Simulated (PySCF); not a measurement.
Spin–spin coupling calculation, with input and output: Si2PNH9 (charge +1)

The run: spin–spin coupling calculation of Si2PNH9, charge +1, SMILES [SiH3]N[SiH2][PH3+]. Method and program: PBE0/aug-pcSseg-1 indirect spin-spin coupling, non-relativistic, IEF-PCM methanol (PySCF 2.14.0).

The geometry comes from this level: GFN2-xTB. It belongs to a series of runs on one base structure; here: solvent methanol; PBE0/aug-pcSseg-1. Figures and captions count atoms from 1; the log counts them from 0 in places.

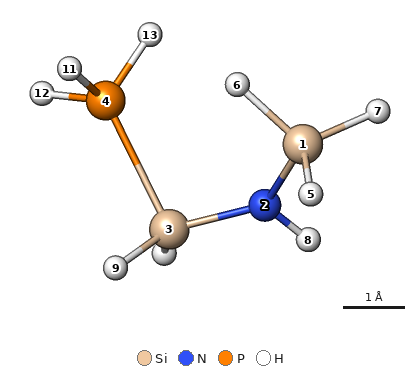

Fig. 1: The input geometry (ball-and-stick view, seen at a tilt; atoms are numbered from 1 in the order of the input). Bond lengths as drawn: H–N 1.01 Å, H–P 1.38 Å, H–Si 1.46 to 1.47 Å, N–Si 1.70 to 1.79 Å and P–Si 2.38 Å.

### The input
```
{"job": {"kind": "j", "xc": "PBE0", "basis": "aug-pcSseg-1", "solvent": "methanol"}, "charge": 1, "multiplicity": 1}
Si     2.033815    -0.382839     0.405781
N      0.942435     0.632840    -0.580428
Si    -0.658676     0.403131    -1.098436
P     -1.776058    -0.168554     0.928705
H      2.724461    -1.317217    -0.473542
H      1.051902    -1.051183     1.280230
H      2.889075     0.568545     1.099294
H      1.437771     1.375704    -1.052623
H     -0.996237    -0.787121    -1.876236
H     -1.327951     1.656183    -1.418615
H     -1.850903    -1.484054     1.331397
H     -3.116209     0.151323     0.998768
H     -1.357812     0.403728     2.108957
```

The first line tells a small driver script what to run in PySCF; the rest is the geometry in Å.

Launched with:
```bash
OMP_NUM_THREADS=1 python <driver script> task.json out
```

### What the program printed
```
coarse grid: 11520 points
cycle   1  E = -979.8121694541  dE =  1.978e-01  |g| = 4.424e-01  |ddm| = 3.824e+00
cycle   2  E = -979.7678416766  dE =  4.433e-02  |g| = 6.293e-01  |ddm| = 1.267e+00
cycle   3  E = -979.8542111804  dE = -8.637e-02  |g| = 6.745e-02  |ddm| = 7.917e-01
cycle   4  E = -979.8552364186  dE = -1.025e-03  |g| = 1.362e-02  |ddm| = 1.260e-01
cycle   5  E = -979.8552765462  dE = -4.013e-05  |g| = 2.468e-03  |ddm| = 2.819e-02
cycle   6  E = -979.8552779333  dE = -1.387e-06  |g| = 4.503e-04  |ddm| = 6.450e-03
final grid: 95120 points
cycle   7  E = -979.8746435723  dE = -1.406e-05  |g| = 4.865e-03  |ddm| = 5.193e-02
cycle   8  E = -979.8746376705  dE =  5.902e-06  |g| = 7.183e-03  |ddm| = 1.404e-02
cycle   9  E = -979.8746486050  dE = -1.093e-05  |g| = 5.730e-04  |ddm| = 7.911e-03
cycle  10  E = -979.8746486708  dE = -6.579e-08  |g| = 7.937e-05  |ddm| = 1.007e-03
cycle  11  E = -979.8746486721  dE = -1.292e-09  |g| = 1.579e-05  |ddm| = 1.471e-04
cycle  12  E = -979.8746486721  dE = -5.070e-11  |g| = 3.088e-06  |ddm| = 4.280e-05
```

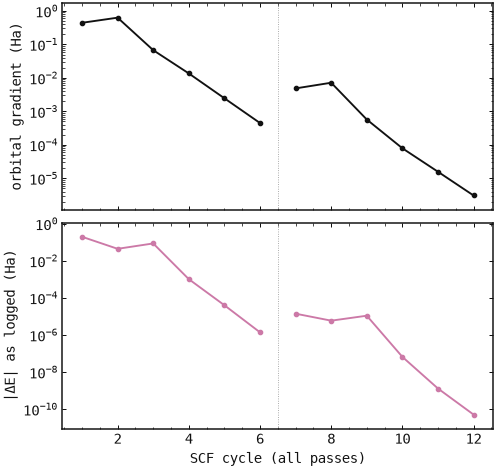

Fig. 2: Convergence of the self-consistent field: orbital gradient and size of the energy change against the SCF cycle. The dotted line marks the change from a coarse to the final integration grid. The first 6 cycles use a coarse grid, the final grid takes over at cycle 7, and the field converges after 12 cycles in all.

```
converged SCF energy = -979.8746486721

Indirect spin-spin couplings (Hz)
  i      j    bonds     total        FC       PSO       DSO        SD
  0 Si   1 N    1     11.678    12.605    -1.530     0.041     0.563
  0 Si   2 Si   2     -1.540    -1.266    -0.133    -0.025    -0.116
  0 Si   3 P    3     -6.266    -6.343     0.050    -0.002     0.030
  0 Si   4 H    1   -214.618  -215.037     1.040    -0.192    -0.429
  0 Si   5 H    1   -185.331  -185.629     0.803    -0.255    -0.251
  0 Si   6 H    1   -219.493  -219.894     1.024    -0.191    -0.432
  0 Si   7 H    2      4.298     3.847     0.318     0.244    -0.111
  0 Si   8 H    3      0.625     0.528    -0.030     0.105     0.022
  0 Si   9 H    3     -6.970    -7.059    -0.148     0.289    -0.053
  0 Si  10 H    4     -0.188    -0.184    -0.011     0.012    -0.005
  0 Si  11 H    4     -1.731    -1.866    -0.121     0.246     0.010
  0 Si  12 H    4     -0.363    -0.377     0.018    -0.040     0.036
  1 N    2 Si   1     25.164    28.750    -3.793     0.043     0.165
  1 N    3 P    2    -13.606   -13.627     0.206    -0.006    -0.179
  1 N    4 H    2     -1.819    -1.862    -0.032     0.071     0.004
  1 N    5 H    2     -3.313    -3.317     0.009    -0.007     0.004
  1 N    6 H    2     -2.525    -2.567    -0.013     0.043     0.011
  1 N    7 H    1    -76.691   -72.891    -2.864    -0.435    -0.502
  1 N    8 H    2     -4.016    -4.140    -0.032     0.149     0.007
  1 N    9 H    2     -3.470    -3.619     0.012     0.112     0.026
  1 N   10 H    3     -0.092    -0.125    -0.044     0.075     0.003
  1 N   11 H    3     -2.284    -2.379    -0.052     0.151    -0.003
  1 N   12 H    3      0.226     0.253    -0.003    -0.019    -0.005
  2 Si   3 P    1    -29.174   -24.573     2.108    -0.078    -6.630
  2 Si   4 H    3      0.140     0.044    -0.037     0.132     0.001
  2 Si   5 H    3     -1.905    -1.954     0.043    -0.039     0.045
  2 Si   6 H    3     -7.189    -7.197    -0.212     0.260    -0.040
  2 Si   7 H    2     -0.446    -1.613     0.913     0.287    -0.033
  2 Si   8 H    1   -259.337  -259.602     1.136    -0.269    -0.602
  2 Si   9 H    1   -251.344  -251.581     1.122    -0.266    -0.618
  2 Si  10 H    2     -0.651    -0.815    -0.070     0.222     0.012
  2 Si  11 H    2     -3.385    -3.489    -0.086     0.192    -0.002
  2 Si  12 H    2      0.090    -0.019    -0.113     0.221     0.002
  3 P    4 H    4     -0.569    -0.400     0.172    -0.283    -0.058
  3 P    5 H    4     -1.392    -1.517    -0.090     0.492    -0.277
  3 P    6 H    4      2.084     2.219     0.147    -0.219    -0.064
  3 P    7 H    3     15.691    15.814     0.446    -0.588     0.019
  3 P    8 H    2     45.555    45.504    -0.050    -0.073     0.175
  3 P    9 H    2     11.256    11.247    -0.050    -0.107     0.166
  3 P   10 H    1    363.287   360.643     2.075     0.287     0.281
  3 P   11 H    1    346.961   344.280     2.176     0.267     0.239
  3 P   12 H    1    365.475   362.845     2.022     0.306     0.302
  4 H    5 H    2      5.504     6.753     0.921    -2.170         -
  4 H    6 H    2     11.533    13.038     1.131    -2.637         -
  4 H    7 H    3     -0.942    -0.638     0.757    -1.060         -
  4 H    8 H    4      0.413     0.350     0.010     0.053         -
  4 H    9 H    4     -0.238     0.356     0.755    -1.349         -
  4 H   11 H    5     -0.771    -0.194     0.610    -1.186         -
  4 H   12 H    5     -0.373     0.075     0.482    -0.930         -
  5 H    6 H    2      1.475     2.807     0.956    -2.288         -
  5 H    7 H    3      5.870     6.618     2.012    -2.760         -
  5 H    9 H    4     -0.613    -0.022     0.661    -1.252         -
  5 H   10 H    5      1.324     0.604    -0.797     1.517         -
  5 H   12 H    5      0.937     0.229    -0.741     1.448         -
  6 H    7 H    3      2.188     2.068     0.017     0.102         -
  6 H    8 H    4     -0.322     0.329     0.787    -1.438         -
  6 H    9 H    4      0.270     0.636     0.600    -0.966         -
  6 H   10 H    5     -0.369    -0.004     0.398    -0.763         -
  6 H   11 H    5     -0.289     0.224     0.556    -1.070         -
  7 H    8 H    3     -0.991    -0.216     1.413    -2.188         -
  7 H    9 H    3      2.317     2.343     0.146    -0.172         -
  7 H   10 H    4     -0.475     0.067     1.192    -1.734         -
  7 H   11 H    4      0.379     0.978     0.983    -1.582         -
  7 H   12 H    4     -0.514    -0.353     0.831    -0.991         -
  8 H    9 H    2     17.490    19.023     1.151    -2.684         -
  8 H   10 H    3     -1.128    -1.130     0.041    -0.039         -
  8 H   11 H    3     -0.099     0.334     0.428    -0.860         -
  8 H   12 H    3      5.341     6.416     0.968    -2.042         -
  9 H   10 H    3      6.424     7.501     0.948    -2.025         -
  9 H   11 H    3      0.457     0.427     0.030    -0.000         -
  9 H   12 H    3     -1.285    -0.834     0.433    -0.885         -
 10 H   11 H    2    -14.688   -13.944     1.163    -1.906         -
 10 H   12 H    2    -13.326   -12.570     1.143    -1.898         -
 11 H   12 H    2    -14.637   -13.891     1.144    -1.890         -
```

### Summary

| quantity | value |
| --- | --- |
| outcome | converged |
| total energy | −979.874649 hartree |
| HOMO | −8.06 eV |
| LUMO | −1.21 eV |
| hardware | 1 CPU thread, shared host |
| wall time | 20 s |
| peak memory | 0.94 GiB |

### Remarks

Settings chosen away from the usual ones: solvent methanol; PBE0/aug-pcSseg-1.

Hardware used: one thread of AMD EPYC 9R45. The machine was shared with other jobs.
